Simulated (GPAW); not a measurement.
# Eigenchannels: Mo chain with two Se atoms in line

The transmission of a Mo chain with two Se atoms in line is taken apart here into eigenchannels, independent ways through the junction (PBE in GPAW, DZP basis). They are numbered by size at each energy, so that one number can stand for different waves at different energies. The atoms stand where they were built, without relaxation. Both spins are treated alike.

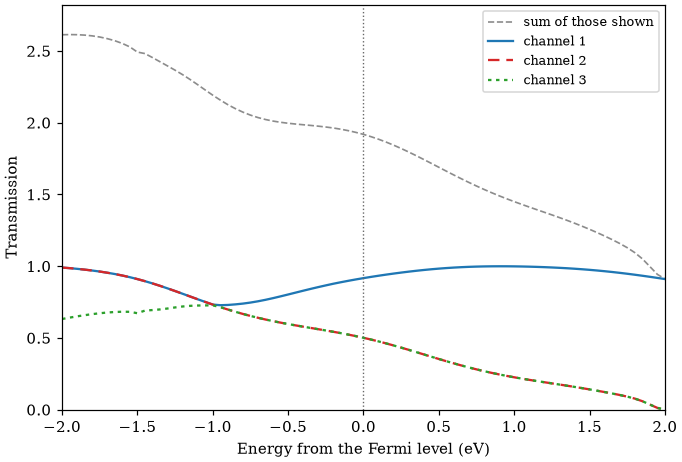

At the Fermi level channel 1, channel 2 and channel 3 pass 0.92, 0.50 and 0.50 of an electron wave for each spin. In this window channel 2 passes more than a tenth only up to 1.70 eV. The leads are straight, evenly spaced chains, which a free chain of such atoms needn't be.

Values given without a source come from calculations.

The run (GPAW, transmission, PBE, LCAO, Mo7Se, 16 atoms, k-mesh 1×1×2, basis dzp, transverse mesh 1×1) took 3.2 min on 1 thread of Arm Neoverse V2, shared host.
